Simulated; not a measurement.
# H on Ta(110): change of the work function

Aim: the work function of Ta(110) at several coverages of H (hollow site), and the dipole that each adsorbate carries.

Method: plane-wave DFT, PBE, built-in PAW.

## 1. Starting point

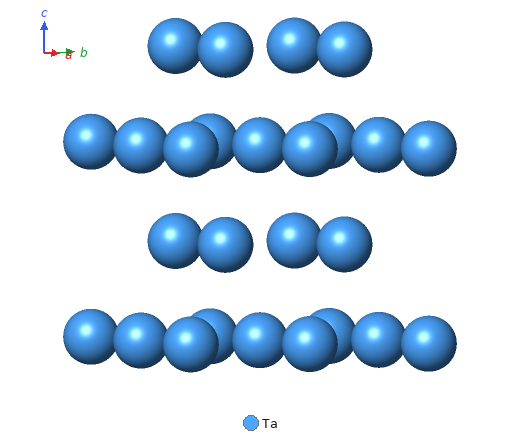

Start, viewed from the side, with the c axis up; tantalum blue. 2×2×1 cells are drawn. Some periodic images of atoms are drawn too.

The cell holds 4 atoms: 4 Ta. Its edges and angles: a = 2.867 Å, b = 2.867 Å, c = 25.022 Å, α = 90.0°, β = 90.0°, γ = 70.5°. Vacuum lies along c.

## 2. The clean slab

The bare slab comes first, as the zero from which every change is counted. The two lowest layers are held at bulk places and the upper ones relax. The dipole correction removes the false field that a one-sided slab makes across the periodic vacuum, so each face gets a flat vacuum level of its own.

input.yaml reads:

```yaml
crystal:
  lattice:
    - [2.3405234457, -1.655, 0.0]
    - [2.3405234457, 1.655, 0.0]
    - [0.0, 0.0, 25.0215703372]
  atoms:
    - { symbol: Ta, position: [0.0, 0.0, 0.3596896549] }
    - { symbol: Ta, position: [0.5, 0.5, 0.453229885] }
    - { symbol: Ta, position: [0.0, 0.0, 0.546770115] }
    - { symbol: Ta, position: [0.5, 0.5, 0.6403103451] }
kpoints:
  mp_grid: { grid: [12, 12, 1] }
hamiltonian:
  xc: pbe
scf:
  occupations: { method: fermi_dirac, width: 0.1 }
  convergence: { dr2_threshold: 1.0e-08 }
efield:
  axis: 3
  dipole_correction: true
  ramp_position: 0.97
  ramp_width: 0.06
relax:
  f_tol: 0.02
  max_steps: 60
  constraints: [{ sites: [0, 1] }]
output:
  write_potential: true
  write_density: true
  volumetric_format: npy
```

Started as:

```console
$ dft run input.yaml --threads 4 --pin off --max-ram 6144MiB --backend cpu --events-out ev --progress --plain --runs-dir out
```

Numbers of over 12 decimals in the logs are rounded to 6 here.

The program printed:

```text
Engine: dft, x86_64-unknown-linux-gnu
Pseudopotentials: kind: paw
Pseudopotential: Ta, paw, valence charge 13, recommended cutoff 420 eV (normal), Ta.paw
Functional definition: PBE
  parameter kappa = 0.804
  parameter beta = 0.066725
  exchange = pbe_x(kappa = kappa, mu = beta*pi^2/3)
  correlation = pbe_c(beta = beta)
Crystal: 4 atoms, lattice volume = 193.845 Å³
Basis set: ecut = 420 eV, 3793 PW (Γ), exchange–correlation on 40×40×360 points (8 copies of the dense FFT grid, shifted against one another)
Bands: 32, of which v1, the nominal top of the filled ones, is band 26 counted from 1 (25 counted from 0)
Symmetry: 4 space group operations
k-points: 43 of 144
Non-local potential: Ta, projectors of the file, l = 0: 3, l = 1: 2, l = 2: 2, l = 3: 1
PAW form: soft (Blöchl's): semilocal exchange-correlation on the pseudo side does not see the compensation charge
PAW one-centre angular grid: Ta, 590 points (default); XC on 64 Gauss nodes
Initial density: superposition of atomic densities (neutral atoms: chi_scale 0, normalization atom), corrected by the library's trained network
Initial wavefunctions: pseudopotential atomic-orbital guess
Functional: x = pbe(κ = 0.804, μ = 0.219515), c = pbe(β = 0.066725)
SCF iter   1: F=—  HF=-39726.805781 eV  |F-HF|=—  |Δ(HF+E_count)|=         —  Δρ=5.76e-3  dr2=1.31e0  ethr=1.77e-3  p=0.000 e·Å  D=1.48e-13 V/Å  ΔV_dip=-0.00 eV  dr2_dipole=3.97e-7  V_vac-E_F(+/−)=4.99/4.99 eV  ⟨swp⟩=7.2  Hψ=6700  notcnv=0
efield: sawtooth ramp at fractional position 0.9700 (set: `efield.ramp_position`, or a place that a band, a saddle search or an elastic batch's reference lends), width 0.0600; the density the first Hamiltonian is built on has a dipole p = 0.000 e·Å; the dipole correction subtracts the counter field D = 1.48e-13 V/Å, which shifts the + side's vacuum level by -0.00 eV against the − side's; the planar-averaged density in the ramp window peaks in size at 1.7e-5 e/Å³
preconditioner: auto → LDOS  [metal: Δε(μ)=0.027 eV  Ē_g=3.845 eV  σ=0.100 eV  W_gap=0.07  n_scr=16 (ndim 8)  ℏωp=11.9 eV  f_vac=0.544  D(μ)=5.69/eV (n_scr^D=18)  β→1.0]
SCF iter   2: F=—  HF=-39726.762829 eV  |F-HF|=—  |Δ(HF+E_count)|=   4.30e-2  Δρ=1.63e-3  dr2=8.36e-3  ethr=1.77e-3  p=0.000 e·Å  D=1.67e-5 V/Å  ΔV_dip=-0.00 eV  dr2_dipole=3.15e-7  V_vac-E_F(+/−)=4.81/4.81 eV  ⟨swp⟩=1.4  Hψ=1741  notcnv=0
SCF iter   3: F=—  HF=-39726.763829 eV  |F-HF|=—  |Δ(HF+E_count)|=   9.99e-4  Δρ=5.10e-4  dr2=2.77e-3  ethr=1.61e-5  p=0.000 e·Å  D=3.06e-6 V/Å  ΔV_dip=-0.00 eV  dr2_dipole=3.36e-9  V_vac-E_F(+/−)=4.83/4.83 eV  ⟨swp⟩=2.9  Hψ=2823  notcnv=0
SCF iter   4: F=—  HF=-39726.763794 eV  |F-HF|=—  |Δ(HF+E_count)|=   3.53e-5  Δρ=1.73e-4  dr2=1.10e-4  ethr=5.34e-6  p=0.000 e·Å  D=2.16e-6 V/Å  ΔV_dip=-0.00 eV  dr2_dipole=3.47e-12  V_vac-E_F(+/−)=4.82/4.82 eV  ⟨swp⟩=2.3  Hψ=2226  notcnv=0
SCF iter   5: F=—  HF=-39726.763803 eV  |F-HF|=—  |Δ(HF+E_count)|=   9.70e-6  Δρ=5.33e-5  dr2=4.45e-6  ethr=2.12e-7  p=0.000 e·Å  D=1.35e-6 V/Å  ΔV_dip=-0.00 eV  dr2_dipole=4.13e-11  V_vac-E_F(+/−)=4.81/4.81 eV  ⟨swp⟩=2.5  Hψ=2216  notcnv=0
SCF iter   6: F=—  HF=-39726.763676 eV  |F-HF|=—  |Δ(HF+E_count)|=   1.27e-4  Δρ=2.05e-5  dr2=1.62e-6  ethr=8.57e-9  p=0.000 e·Å  D=6.92e-7 V/Å  ΔV_dip=-0.00 eV  dr2_dipole=3.70e-13  V_vac-E_F(+/−)=4.81/4.81 eV  ⟨swp⟩=2.7  Hψ=2519  notcnv=0
SCF iter   7: F=—  HF=-39726.763677 eV  |F-HF|=—  |Δ(HF+E_count)|=   4.16e-7  Δρ=5.04e-6  dr2=4.42e-8  ethr=3.12e-9  p=0.000 e·Å  D=3.02e-7 V/Å  ΔV_dip=-0.00 eV  dr2_dipole=2.41e-12  V_vac-E_F(+/−)=4.81/4.81 eV  ⟨swp⟩=2.7  Hψ=2586  notcnv=0
SCF iter   8: F=-39726.763677 eV  HF=-39726.763677 eV  |F-HF|=1.95e-8  |Δ(HF+E_count)|=   7.50e-8  Δρ=1.58e-6  dr2=3.85e-9  ethr=1.92e-11  p=0.000 e·Å  D=1.31e-7 V/Å  ΔV_dip=-0.00 eV  dr2_dipole=1.16e-13  V_vac-E_F(+/−)=4.81/4.81 eV  ⟨swp⟩=10.9  Hψ=10426  notcnv=0
SCF 1 converged in 8 iterations: F = -39726.763677 eV  dr2 = 3.85e-9
  greatest PAW one-centre occupation: 0.999 electrons in one spin orbital (limit 2), on the Ta atom at site 0 (counted from 0), in its partial waves of l = 0
relax step   1: F+E_penalty+E_count = -39726.76367691 eV  Δ(F+E_penalty+E_count) = +0.000e0 eV  max|allowed force component| = 4.148e-1 eV/Å  Δτ_max = 0.0000 Å  (8 SCF iters, accepted)
Initial density: handed on by an earlier stage of this run
Initial wavefunctions: those handed on with the density
iter 1 solved again at ethr=2.39e-3 eV; its pass at ethr=3.10e-3 eV (dr2=1.24e0 eV) is discarded
SCF iter   1: F=—  HF=-39726.839724 eV  |F-HF|=—  |Δ(HF+E_count)|=         —  Δρ=9.90e-3  dr2=1.15e0  ethr=2.39e-3  p=0.000 e·Å  D=1.07e-6 V/Å  ΔV_dip=-0.00 eV  dr2_dipole=5.18e-3  V_vac-E_F(+/−)=4.85/4.85 eV  ⟨swp⟩=1.1  Hψ=5524  notcnv=0
efield: sawtooth ramp at fractional position 0.9700 (set: `efield.ramp_position`, or a place that a band, a saddle search or an elastic batch's reference lends), width 0.0600; the density the first Hamiltonian is built on has a dipole p = 0.000 e·Å; the dipole correction subtracts the counter field D = 1.07e-6 V/Å, which shifts the + side's vacuum level by -0.00 eV against the − side's; the planar-averaged density in the ramp window peaks in size at 9.3e-6 e/Å³
preconditioner: auto → LDOS  [metal: Δε(μ)=0.002 eV  Ē_g=3.957 eV  σ=0.100 eV  W_gap=0.00  n_scr=16 (ndim 8)  ℏωp=11.9 eV  f_vac=0.555  D(μ)=5.52/eV (n_scr^D=18)  β→1.0]
SCF iter   2: F=—  HF=-39726.769061 eV  |F-HF|=—  |Δ(HF+E_count)|=   7.07e-2  Δρ=5.59e-3  dr2=2.66e-1  ethr=2.21e-3  p=0.012 e·Å  D=1.12e-2 V/Å  ΔV_dip=-0.28 eV  dr2_dipole=6.71e-3  V_vac-E_F(+/−)=4.53/4.81 eV  ⟨swp⟩=3.0  Hψ=2184  notcnv=0
SCF iter   3: F=—  HF=-39726.745759 eV  |F-HF|=—  |Δ(HF+E_count)|=   2.33e-2  Δρ=1.82e-3  dr2=2.99e-2  ethr=5.11e-4  p=0.006 e·Å  D=5.53e-3 V/Å  ΔV_dip=-0.14 eV  dr2_dipole=1.11e-3  V_vac-E_F(+/−)=4.69/4.83 eV  ⟨swp⟩=3.1  Hψ=2953  notcnv=0
SCF iter   4: F=—  HF=-39726.742034 eV  |F-HF|=—  |Δ(HF+E_count)|=   3.73e-3  Δρ=4.37e-4  dr2=8.85e-4  ethr=5.74e-5  p=0.006 e·Å  D=5.97e-3 V/Å  ΔV_dip=-0.15 eV  dr2_dipole=2.49e-5  V_vac-E_F(+/−)=4.67/4.82 eV  ⟨swp⟩=2.3  Hψ=2120  notcnv=0
SCF iter   5: F=—  HF=-39726.742230 eV  |F-HF|=—  |Δ(HF+E_count)|=   1.97e-4  Δρ=1.47e-4  dr2=1.02e-4  ethr=1.70e-6  p=0.006 e·Å  D=5.82e-3 V/Å  ΔV_dip=-0.15 eV  dr2_dipole=1.04e-5  V_vac-E_F(+/−)=4.68/4.82 eV  ⟨swp⟩=2.2  Hψ=2055  notcnv=0
SCF iter   6: F=—  HF=-39726.742258 eV  |F-HF|=—  |Δ(HF+E_count)|=   2.78e-5  Δρ=4.67e-5  dr2=2.46e-5  ethr=1.96e-7  p=0.006 e·Å  D=5.53e-3 V/Å  ΔV_dip=-0.14 eV  dr2_dipole=6.37e-6  V_vac-E_F(+/−)=4.68/4.82 eV  ⟨swp⟩=2.4  Hψ=2093  notcnv=0
SCF iter   7: F=—  HF=-39726.742249 eV  |F-HF|=—  |Δ(HF+E_count)|=   9.06e-6  Δρ=1.67e-5  dr2=2.37e-6  ethr=4.73e-8  p=0.006 e·Å  D=5.42e-3 V/Å  ΔV_dip=-0.14 eV  dr2_dipole=1.75e-8  V_vac-E_F(+/−)=4.69/4.82 eV  ⟨swp⟩=2.3  Hψ=1815  notcnv=0
SCF iter   8: F=—  HF=-39726.742124 eV  |F-HF|=—  |Δ(HF+E_count)|=   1.25e-4  Δρ=4.56e-6  dr2=6.53e-8  ethr=4.55e-9  p=0.006 e·Å  D=5.34e-3 V/Å  ΔV_dip=-0.13 eV  dr2_dipole=2.51e-9  V_vac-E_F(+/−)=4.69/4.82 eV  ⟨swp⟩=2.0  Hψ=1829  notcnv=0
SCF iter   9: F=—  HF=-39726.742124 eV  |F-HF|=—  |Δ(HF+E_count)|=   6.06e-8  Δρ=1.58e-6  dr2=1.94e-8  ethr=1.92e-11  p=0.006 e·Å  D=5.32e-3 V/Å  ΔV_dip=-0.13 eV  dr2_dipole=5.13e-9  V_vac-E_F(+/−)=4.69/4.82 eV  ⟨swp⟩=11.3  Hψ=10969  notcnv=0
SCF iter  10: F=-39726.742124 eV  HF=-39726.742124 eV  |F-HF|=1.83e-9  |Δ(HF+E_count)|=   1.36e-8  Δρ=5.89e-7  dr2=1.35e-9  ethr=1.92e-11  p=0.006 e·Å  D=5.31e-3 V/Å  ΔV_dip=-0.13 eV  dr2_dipole=4.45e-10  V_vac-E_F(+/−)=4.69/4.82 eV  ⟨swp⟩=10.0  Hψ=9397  notcnv=0
SCF 2 converged in 10 iterations: F = -39726.742124 eV  dr2 = 1.35e-9
  greatest PAW one-centre occupation: 1.000 electrons in one spin orbital (limit 2), on the Ta atom at site 3 (counted from 0), in its partial waves of l = 0
relax step   2: F+E_penalty+E_count = -39726.74212440 eV  Δ(F+E_penalty+E_count) = +2.155e-2 eV  max|allowed force component| = 7.793e-1 eV/Å  Δτ_max = 0.1926 Å  (10 SCF iters, rejected (line search))
iter 1 solved again at ethr=8.38e-4 eV; its pass at ethr=3.10e-3 eV (dr2=4.36e-1 eV) is discarded
SCF iter   1: F=—  HF=-39726.815846 eV  |F-HF|=—  |Δ(HF+E_count)|=         —  Δρ=5.63e-3  dr2=4.24e-1  ethr=8.38e-4  p=0.006 e·Å  D=5.31e-3 V/Å  ΔV_dip=-0.13 eV  dr2_dipole=4.73e-3  V_vac-E_F(+/−)=4.67/4.80 eV  ⟨swp⟩=1.2  Hψ=4821  notcnv=0
efield: sawtooth ramp at fractional position 0.9700 (set: `efield.ramp_position`, or a place that a band, a saddle search or an elastic batch's reference lends), width 0.0600; the density the first Hamiltonian is built on has a dipole p = 0.006 e·Å; the dipole correction subtracts the counter field D = 5.31e-3 V/Å, which shifts the + side's vacuum level by -0.13 eV against the − side's; the planar-averaged density in the ramp window peaks in size at 5.6e-6 e/Å³
preconditioner: auto → LDOS  [metal: Δε(μ)=0.011 eV  Ē_g=3.847 eV  σ=0.100 eV  W_gap=0.03  n_scr=16 (ndim 8)  ℏωp=11.9 eV  f_vac=0.548  D(μ)=5.97/eV (n_scr^D=30)  β→1.0]
SCF iter   2: F=—  HF=-39726.790123 eV  |F-HF|=—  |Δ(HF+E_count)|=   2.57e-2  Δρ=3.00e-3  dr2=5.27e-2  ethr=8.15e-4  p=-0.002 e·Å  D=-1.66e-3 V/Å  ΔV_dip=0.04 eV  dr2_dipole=2.68e-3  V_vac-E_F(+/−)=4.86/4.82 eV  ⟨swp⟩=2.7  Hψ=2118  notcnv=0
SCF iter   3: F=—  HF=-39726.784844 eV  |F-HF|=—  |Δ(HF+E_count)|=   5.28e-3  Δρ=1.14e-3  dr2=1.41e-2  ethr=1.01e-4  p=0.002 e·Å  D=2.13e-3 V/Å  ΔV_dip=-0.05 eV  dr2_dipole=1.26e-3  V_vac-E_F(+/−)=4.77/4.82 eV  ⟨swp⟩=2.8  Hψ=2591  notcnv=0
SCF iter   4: F=—  HF=-39726.783327 eV  |F-HF|=—  |Δ(HF+E_count)|=   1.52e-3  Δρ=3.41e-4  dr2=1.45e-3  ethr=2.72e-5  p=0.002 e·Å  D=1.77e-3 V/Å  ΔV_dip=-0.04 eV  dr2_dipole=2.49e-4  V_vac-E_F(+/−)=4.77/4.82 eV  ⟨swp⟩=2.0  Hψ=1772  notcnv=0
SCF iter   5: F=—  HF=-39726.783267 eV  |F-HF|=—  |Δ(HF+E_count)|=   6.02e-5  Δρ=1.01e-4  dr2=7.32e-5  ethr=2.78e-6  p=0.002 e·Å  D=1.73e-3 V/Å  ΔV_dip=-0.04 eV  dr2_dipole=4.36e-6  V_vac-E_F(+/−)=4.77/4.82 eV  ⟨swp⟩=2.1  Hψ=1774  notcnv=0
SCF iter   6: F=—  HF=-39726.783246 eV  |F-HF|=—  |Δ(HF+E_count)|=   2.06e-5  Δρ=2.91e-5  dr2=2.16e-6  ethr=1.41e-7  p=0.002 e·Å  D=1.85e-3 V/Å  ΔV_dip=-0.05 eV  dr2_dipole=9.83e-8  V_vac-E_F(+/−)=4.77/4.82 eV  ⟨swp⟩=2.8  Hψ=2503  notcnv=0
SCF iter   7: F=—  HF=-39726.783127 eV  |F-HF|=—  |Δ(HF+E_count)|=   1.19e-4  Δρ=1.01e-5  dr2=3.49e-7  ethr=4.15e-9  p=0.002 e·Å  D=1.92e-3 V/Å  ΔV_dip=-0.05 eV  dr2_dipole=1.10e-8  V_vac-E_F(+/−)=4.77/4.82 eV  ⟨swp⟩=2.3  Hψ=2302  notcnv=0
SCF iter   8: F=—  HF=-39726.783127 eV  |F-HF|=—  |Δ(HF+E_count)|=   2.34e-7  Δρ=2.98e-6  dr2=4.09e-8  ethr=6.70e-10  p=0.002 e·Å  D=1.98e-3 V/Å  ΔV_dip=-0.05 eV  dr2_dipole=1.03e-10  V_vac-E_F(+/−)=4.77/4.82 eV  ⟨swp⟩=2.3  Hψ=2070  notcnv=0
SCF iter   9: F=-39726.783127 eV  HF=-39726.783127 eV  |F-HF|=3.33e-9  |Δ(HF+E_count)|=   3.84e-8  Δρ=1.03e-6  dr2=5.51e-9  ethr=1.92e-11  p=0.002 e·Å  D=1.99e-3 V/Å  ΔV_dip=-0.05 eV  dr2_dipole=6.08e-10  V_vac-E_F(+/−)=4.77/4.82 eV  ⟨swp⟩=10.8  Hψ=10451  notcnv=0
SCF 3 converged in 9 iterations: F = -39726.783127 eV  dr2 = 5.51e-9
relax step   3: F+E_penalty+E_count = -39726.78312741 eV  Δ(F+E_penalty+E_count) = -1.945e-2 eV  max|allowed force component| = 1.779e-2 eV/Å  Δτ_max = 0.0888 Å  (9 SCF iters, accepted)
NSCF: frozen V_eff on 43 k-points
the band table was solved once a step of the walk had ended and its energy, with any forces and stress, was formed, with the checks that follow a solve (7261 applications of the Hamiltonian). They found nothing against the state; the energy, forces and stress were not computed again (output.eigenvalues in the input reference)
WARN: The output density's exchange-correlation potential varies sharply where the density is thin. Do not read a vacuum level from v_tot or v_xc, or from such a field of the output density. On a cell that repeats whose density bears no net charge and no dipole along the vacuum's axis use v_es (v_loc + v_h of the components); under efield.dipole_correction with no amplitude use v_es + v_field, which holds any externa [...]
SCF converged after 9 iterations
Free energy (F): -39726.783127 eV
Harris-Foulkes:  -39726.783127 eV  (|F-HF|=3.33e-9)
Internal energy: -39726.594280 eV  (E = F + TS)
E sigma→0 (E₀):  -39726.688704 eV
Entropy (-TS):   -0.188848 eV (-47.212 meV/atom)
Fermi energy:    4.106388 eV
Dipole field:    D = 0.002028 V/Å  (p = 0.002172 e·Å, saw-weighted, corrected)
Work function:   Φ+ = 4.7668 eV   Φ− = 4.8176 eV
Levels:          The Fermi level and band energies are counted from a zero that moves with the ramp; work functions are not
--- Per-component energies (eV) ---
  E_band       = -1175.816872
  E_kinetic    = 1457.922002
  E_local      = -55624.544053  (includes V_loc(G=0)·N_el)
  E_nonlocal   = 59.651063
  E_hartree    = 27096.645873
  E_xc         = -870.143283
  E_vxc        = -811.251715  (∫ρ·V_xc dr)
  E_paw        = -33585.914433  (= ΣΔE_a)
  E_vpaw       = -450.895849  (= ΣTr[D̂ρ^β])
  E_aug_tail   = 0.000571  (compensation charges beyond the density's cutoff)
  E_efield     = 0.000002  (sawtooth field / dipole correction)
  E_vefield    = 0.002281  (∫n·V_field dr)
  E_ewald      = 21739.787978
  E_smearing   = -0.188848  (= −TS)
  E_closure    = 0.000000  (closes the sum)
  Σ components = -39726.783127   (vs F -39726.783127, Δ=0.00e0)
--- Forces (eV/Å), atoms counted from 1 ---
  atom   1  Ta     0.00000000     0.00000000     0.43128874
  atom   2  Ta     0.00000000     0.00000000    -0.43322346
  atom   3  Ta     0.00000000     0.00000000    -0.01585237
  atom   4  Ta     0.00000000     0.00000000     0.01778524
  max |Σ_I F_I| component: 1.84e-6 eV/Å
--- Band table (eV; the first three rows and the last of 43) ---
  k-point 0: bands = [... 22 lower, 3.5859, 3.8018, 3.9092, 4.4738, 4.5203, 4.6621, 5.1191, 5.3470, ... 2 higher]
  k-point 1: bands = [... 22 lower, 3.5025, 3.7840, 3.9078, 4.2606, 4.4534, 4.7338, 5.0508, 5.2065, ... 2 higher]
  k-point 2: bands = [... 22 lower, 3.3305, 3.6231, 3.8165, 3.9022, 4.1304, 4.4107, 5.2264, 5.4658, ... 2 higher]
  k-point 42: bands = [... 22 lower, 2.9030, 3.3565, 4.2352, 5.6752, 5.9858, 6.4812, 6.5254, 6.5718, ... 2 higher]
--- Relaxed structure (3 steps of the walk, 2 accepted, 0 SCFs on fresh bases) ---
  F+E_penalty+E_count = -39726.78312741 eV   max|allowed force component| = 1.779e-2 eV/Å
  atoms:
    - { symbol: Ta, position: [0.0, 0.0, 0.3596896549] }
    - { symbol: Ta, position: [0.5, 0.5, 0.453230] }
    - { symbol: Ta, position: [0.0, 0.0, 0.546866] }
    - { symbol: Ta, position: [0.5, 0.5, 0.636762] }
```

It took 9.6 s on 4 threads of Intel Xeon 6975P-C (Granite Rapids), shared host; peak memory 0.63 GiB.

Step by step:

| step | energy less that of the first step (eV) | largest force component (eV/Å) |
| --- | --- | --- |
| 1 | 0.0000 | 0.4148 |
| 2 | 0.0216 | 0.7793 |
| 3 | -0.0194 | 0.0178 |

Relaxation step 2 was tried and not accepted.

Forces are held to the 4 operations that the run works with; a distortion that breaks them can't arise in this run.

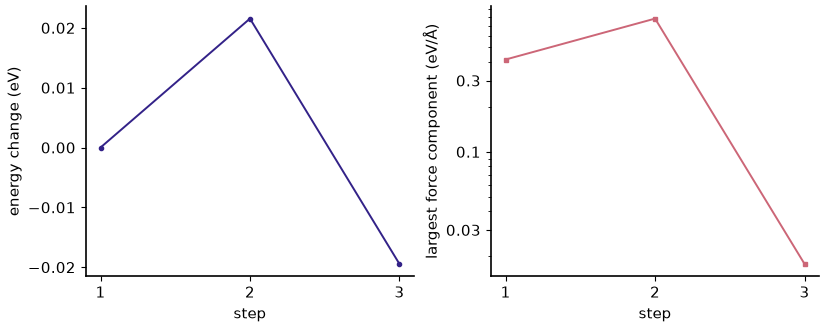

Energy and largest force along the relaxation.

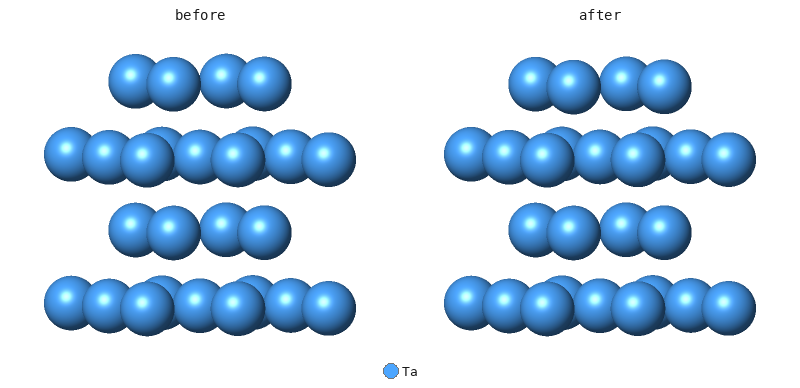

The structure before and after the relaxation, drawn at the same scale.

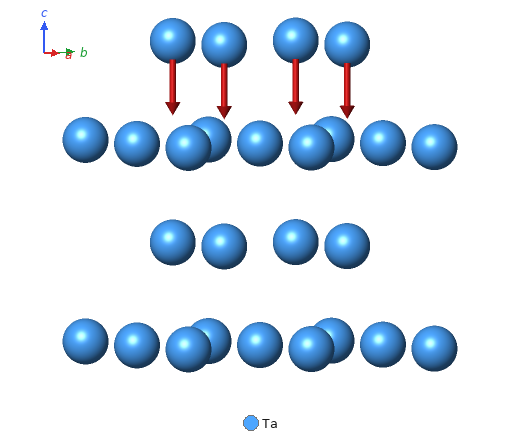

Displacements in the relaxation, exaggerated; the longest in the cell stands for 0.09 Å. 2×2×1 cells are drawn. Some periodic images of atoms are drawn too.

The atoms that moved most (Å):

| atom | dx | dy | dz | length |
| --- | --- | --- | --- | --- |
| Ta4 | 0.000 | 0.000 | -0.089 | 0.089 |

This step gave:

```yaml
energy_at_zero_smearing: -39726.6887 eV
work_function_upper_face: 4.767 eV
work_function_lower_face: 4.818 eV
dipole_along_the_normal: 0.002172 e·Å
step_between_the_vacuum_levels: -0.05074 eV
```

Running mean over 2.341 Å of the planar mean; the ramp of the sawtooth is left out. The electron's electrostatic potential energy less the Fermi level by z:

| z (Å) | electron's electrostatic potential energy less the Fermi level (eV) |
| --- | --- |
| 4 | 4.82 |
| 6 | 4.62 |
| 8 | -5.19 |
| 10 | -10.0 |
| 12 | -9.96 |
| 14 | -10.3 |
| 16 | -10.1 |
| 18 | 3.18 |
| 20 | 4.75 |

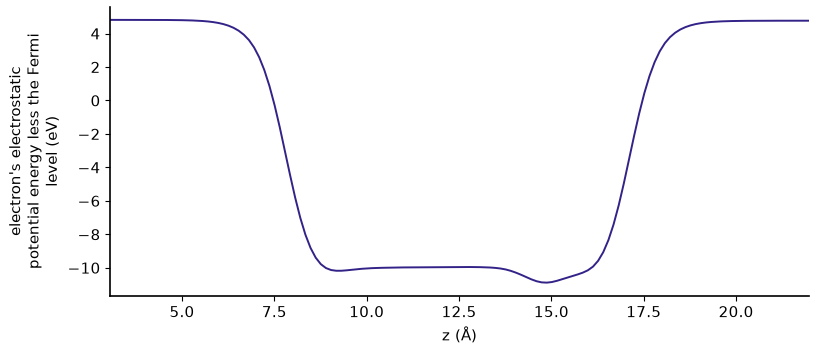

Electron's electrostatic potential energy less the Fermi level, plotted against z.

The relaxation took 3 steps and lowered the energy by 0.019 eV; the largest force on the free atoms ends at 0.018 eV/Å.

The work function of the upper face is 4.77 eV.

[end of part 1 of 3]

[Logs are printed without paths, hosts, clocks, repeated set-up lines and the standing remarks that a program may print on its own settings, such as how far it seeks lower states.]

[Hosts, paths, dates, database ids (printed as entryN), source tags and the programs' standing remarks are cut or masked in the printed files.]

[Maps of the electrostatic potential energy from the program leave out the sawtooth potential of an applied field or a dipole correction, so their vacuum need not be flat; planar profiles and work functions include it.]
